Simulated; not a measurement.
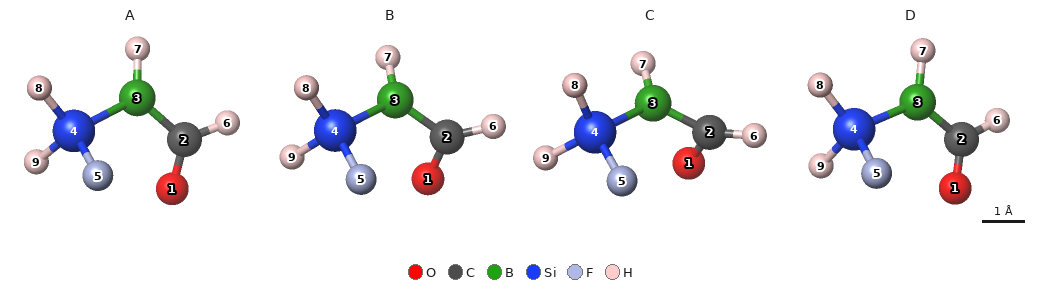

4 geometries from one relaxation of CH4BFOSi (coarse preliminary run), in shuffled order. The picture is a ball-and-stick view, seen at a tilt.

The start comes from a force field.

All numbers below come from RKS PBE-D4/def2-SVP. Set-up: force threshold 0.03 eV/Å; at most 200 steps.

> Order the frames from highest to lowest energy.

D, A, B, C. They are steps 0, 5, 8, 17, at +101.4 kJ/mol, +40.8 kJ/mol, +16.1 kJ/mol relative to the last. Over 15 accepted moves (17 points after the start) the energy falls by 101.4 kJ/mol. The largest force component goes from 5 to 0.013 eV/Å. The line search rejected the trial steps at points 3, 10 of the run, counted from 0. The largest move after the best rigid fit is that of H6, 1.24 Å. By element the largest moves are H 1.24 Å, O 0.87 Å, C 0.37 Å, F 0.34 Å, B 0.32 Å, Si 0.09 Å. Among the contacts that change: O1–B3 2.353 → 1.959 Å, B3–Si4 1.894 → 2.007 Å, Si4–F5 1.737 → 1.651 Å, O1–C2 1.177 → 1.245 Å. Bond angles that change, for instance: O1–C2–B3 118.4° → 89.3°, B3–C2–H6 120.5° → 147.8°, B3–Si4–H9 107.3° → 112.6°. Among other motions, groups turn about C2–B3 by about 90°, B3–Si4 by about 50°. The run took 41 s on 2 threads of Arm Neoverse V1 (shared host).
